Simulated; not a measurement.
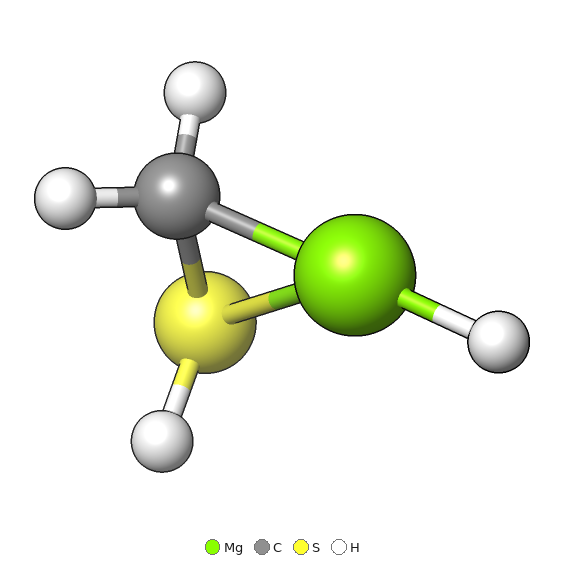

Computed geometry: PBE-D4/def2-SVP optimisation. No frequency run is at hand to confirm it as a minimum. Method: RKS PBE-D4/def2-SVP.

Predict the main results.

The species is CH₄MgS.
- dipole moment: 1.24 D
- dispersion correction: −11.8 kJ/mol

Run time: the run behind this (7 atoms in its input) took 14 s (wall time) on 2 threads of Arm Neoverse V2. The host was shared, and the program was a development build.
